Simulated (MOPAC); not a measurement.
# Si2H6SO2 (SMILES O[SiH](O)S[SiH3]) at PM7

Wanted: a structure relaxation of Si2H6SO2. 

The calculation is run with MOPAC 23.2.5.

7 further runs of the same task are left out: 7 set aside as unsound or not needed.

### Step 1. The structure to begin with

Si2H6SO2: 11 atoms, total charge 0, spin state singlet. As SMILES, `O[SiH](O)S[SiH3]`. All atoms were displaced at random from a relaxed shape. The run starts from this shape.

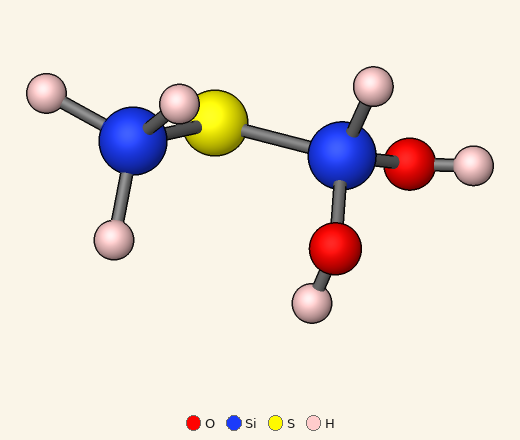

The structure, seen from a chosen angle (oxygen red, silicon blue, sulfur yellow, hydrogen pink).

### Step 2. A structure relaxation at PM7

Input file run.mop:

```
BONDS GRADIENTS EF DISP CYCLES=300 GNORM=0.01 PM7 AUX(PRECISION=6) T=10M THREADS=1
H6O2SSi2 charge 0

O     -2.360890 +1     1.078338 +1     0.607150 +1
Si    -0.939320 +1     0.708905 +1    -0.084592 +1
O     -1.035295 +1    -0.444393 +1    -1.254951 +1
S      0.247587 +1     0.058921 +1     1.537660 +1
Si     1.875453 +1    -0.726345 +1     0.410176 +1
H     -2.994056 +1     1.571687 +1     0.100018 +1
H     -0.342822 +1     1.859146 +1    -0.810134 +1
H     -1.358944 +1    -1.325931 +1    -0.975012 +1
H      2.195406 +1     0.158722 +1    -0.728576 +1
H      3.019560 +1    -0.838868 +1     1.328567 +1
H      1.546668 +1    -2.085360 +1    -0.131346 +1
```

Run with:

```
$ mopac run.mop
```

run.out:

```text
MOPAC v23.2.5
PM7 CALCULATION RESULTS
[...]
 *  GNORM      - EXIT WHEN GRADIENT NORM DROPS BELOW 0.010
[...]
           Empirical Formula: H6 O2 Si2 S  =    11 atoms
      MOLECULAR POINT GROUP   :   C1
[...]
 CYCLE:     1 TIME:   0.008 TIME LEFT: 10.00M  GRAD.:    63.186 HEAT: -162.7575
[...]
 CYCLE:   109 TIME:   0.004 TIME LEFT:  9.99M  GRAD.:     0.037 HEAT: -170.9479
[...]
     SCF FIELD WAS ACHIEVED
[...]
                              SUM =       -170.94791 KCAL/MOL = FINAL HEAT OF FORMATION
          TOTAL ENERGY            =      -1054.83069 EV
          ELECTRONIC ENERGY       =      -3203.74248 EV
          CORE-CORE REPULSION     =       2148.91179 EV
          COSMO AREA              =        151.79 SQUARE ANGSTROMS
          COSMO VOLUME            =        150.33 CUBIC ANGSTROMS
          GRADIENT NORM           =          0.03663          =       0.01104 PER ATOM
          IONIZATION POTENTIAL    =          9.364299 EV
          HOMO LUMO ENERGIES (EV) =         -9.364 -0.710
          NO. OF FILLED LEVELS    =         16
          MOLECULAR WEIGHT        =        126.2772         POINT GROUP:  C1
[...]
              NET ATOMIC CHARGES AND DIPOLE CONTRIBUTIONS
  ATOM NO.   TYPE          CHARGE      No. of ELECS.   s-Pop       p-Pop       d-Pop
    1          O          -0.652541        6.6525     1.68130     4.97124
    2         Si           0.523305        3.4767     0.80653     2.33865     0.33151
    3          O          -0.652784        6.6528     1.69065     4.96213
    4          S          -0.321037        6.3210     1.86258     4.39390     0.06455
    5         Si           0.072467        3.9275     0.90610     2.89433     0.12710
    6          H           0.391634        0.6084     0.60837
    7          H           0.122857        0.8771     0.87714
    8          H           0.385852        0.6141     0.61415
    9          H           0.040271        0.9597     0.95973
   10          H           0.050235        0.9498     0.94977
   11          H           0.039740        0.9603     0.96026
 DIPOLE           X         Y         Z       TOTAL
 POINT-CHG.     1.316     0.437    -2.019     2.449
 HYBRID        -1.937    -0.539     0.577     2.092
 SUM           -0.621    -0.102    -1.442     1.573
[...]
 * JOB ENDED NORMALLY *
[...]
```

Run time: 0.6 s. Hardware: 1 thread of Intel Xeon Platinum 8375C at 2.90GHz (Ice Lake), shared host.

The path in brief:

```
step  energy from the first frame kept (eV)  largest force (eV/Å)
   0                                 0.0000                1.5105
   5                                -0.2025                0.4297
  10                                -0.2918                0.4201
  15                                -0.3423                0.1195
  20                                -0.3494                0.0464
  25                                -0.3504                0.0329
  30                                -0.3512                0.0267
  35                                -0.3516                0.0161
  40                                -0.3520                0.0683
  45                                -0.3538                0.0227
  50                                -0.3542                0.0269
  55                                -0.3544                0.0046
  60                                -0.3544                0.0072
  65                                -0.3548                0.0117
  70                                -0.3547                0.0352
  75                                -0.3551                0.0054
  80                                -0.3551                0.0063
  85                                -0.3552                0.0013
  90                                -0.3552                0.0031
  95                                -0.3552                0.0019
 100                                -0.3551                0.0166
 105                                -0.3552                0.0006
 108                                -0.3552                0.0008
```

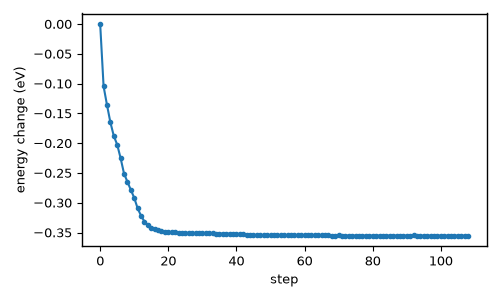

Energy along the run.

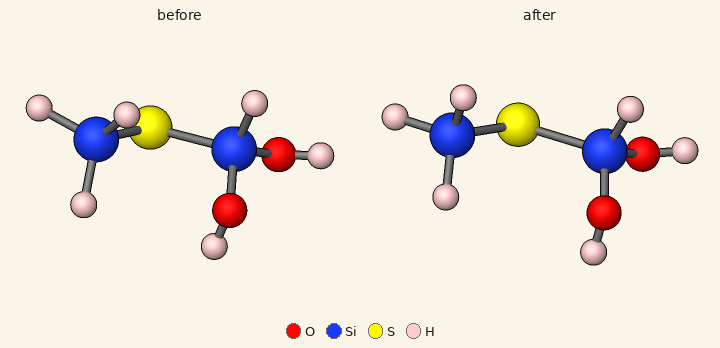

Before and after, at one scale.

After the run. Bond lengths: O1–Si2 1.583 Å, Si2–O3 1.584 Å, Si2–S4 2.141 Å, S4–Si5 2.130 Å, O1–H6 0.959 Å, Si2–H7 1.466 Å, O3–H8 0.963 Å, Si5–H9 1.460 Å, Si5–H10 1.461 Å, Si5–H11 1.460 Å. Some angles: O1–Si2–O3 113.1°, O1–Si2–S4 102.2°, O3–Si2–S4 113.2°, Si2–S4–Si5 110.6°, O1–Si2–H7 112.7°, O3–Si2–H7 102.8°, S4–Si2–H7 113.3°, Si2–O1–H6 130.7°, Si2–O3–H8 128.5°, S4–Si5–H9 113.6°.

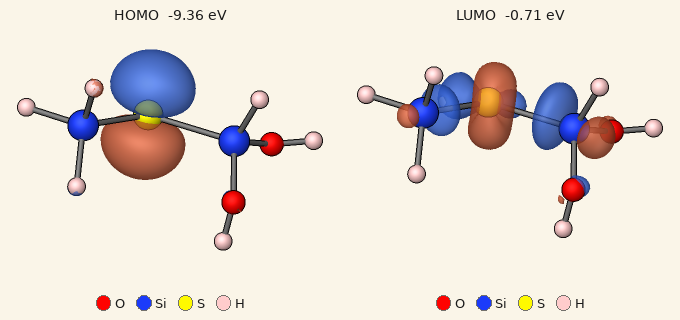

Frontier orbitals of this run, surfaces at ±0.2 Å^-3/2.

### Step 3. Outcome

At PM7:

```
               quantity            value
total energy at the end     -38.76431 Eh
          dipole moment           1.57 D
            HOMO energy         -9.36 eV
            LUMO energy         -0.71 eV
          HOMO–LUMO gap          8.65 eV
      dispersion energy     -1.50 kJ/mol
      heat of formation  -170.9 kcal/mol
```

**Reading.** At the final geometry: Bond lengths: O1–Si2 1.583 Å, Si2–O3 1.584 Å, Si2–S4 2.141 Å, S4–Si5 2.130 Å, O1–H6 0.959 Å, Si2–H7 1.466 Å, O3–H8 0.963 Å, Si5–H9 1.460 Å, Si5–H10 1.461 Å, Si5–H11 1.460 Å. Some angles: O1–Si2–O3 113.1°, O1–Si2–S4 102.2°, O3–Si2–S4 113.2°, Si2–S4–Si5 110.6°, O1–Si2–H7 112.7°, O3–Si2–H7 102.8°, S4–Si2–H7 113.3°, Si2–O1–H6 130.7°, Si2–O3–H8 128.5°, S4–Si5–H9 113.6°. The optimisation took 108 steps and changed the energy by -0.355 eV.
